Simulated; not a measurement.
# Is the response still linear at 0.25 V/Å? H-CC-Cl chair monolayer

The dipole of a slab grows in proportion to a weak field along its normal. Does the weak-field slope carry to a strong field?

Set-up. Plane waves with PAW datasets (the program's set soft_2), LDA; atoms held at their relaxed places, 18 Å of vacuum, dipole correction, cell area 6.35 Å², 24×24 k-points, smearing 0.02585 eV. Without field the slab has a gap of 0.13 eV.

```
  run  field (V/Å)  dipole (e·Å)
run 1        −0.03       0.06501
run 2         0.00       0.07128
run 3         0.03       0.07668
run 4         0.25             ?
```

Q: Estimate the withheld value from the rows shown.

A least-squares line through the 3 rows shown has slope 0.194500 and intercept 0.070990; no row lies more than 0.00029 e·Å off it. A perfect conductor with that slope would be 180.95 × 0.19450 / 6.35 = 5.54 Å thick. At 0.25 it gives 0.194500 × 0.25 + 0.070990 = 0.11962 e·Å, beyond the rows fitted. Rounding and scatter of the rows alone allow about ±0.00242 e·Å there.

The run itself gives 0.11171 e·Å: a miss of −0.00791 e·Å. That is 16.4 % of the induced dipole, a departure from the straight line; meanwhile the gap has gone from 0.13 eV to 0.41 eV.

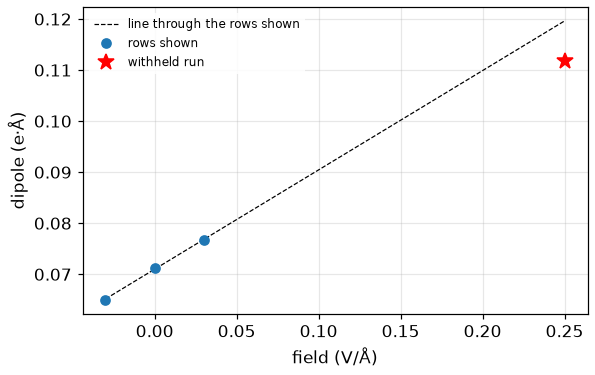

The fit and the withheld run.

Caveats: Ions are held, so this is the electronic response. Of the series that stay linear within 1 %, this collection keeps about one in seven, and it keeps all that bend. With a small gap or none the response hangs on mesh and smearing, which were not varied here.

Measured cost of this study's runs, whether or not they are used above (LDA, HC2Cl, 4 atoms, cutoff 420 eV), all on 2 threads of Intel Xeon Platinum 8488C (Sapphire Rapids), shared host:

| run | k-mesh | runs | wall time |
| --- | --- | --- | --- |
| cell relaxation | 18×18×1 | 1 | 49 s |
| SCF, bands and DOS | 24×24×1 | 2 | 27 to 32 s each |
| SCF and bands | 24×24×1 | 4 | 8.2 to 8.7 s each |
| relaxation of atoms | 18×18×1 | 2 | 8.1 to 8.4 s each |

[Logs are printed without paths, hosts, clocks, repeated set-up lines and the standing remarks that a program may print on its own settings, such as how far it seeks lower states.]
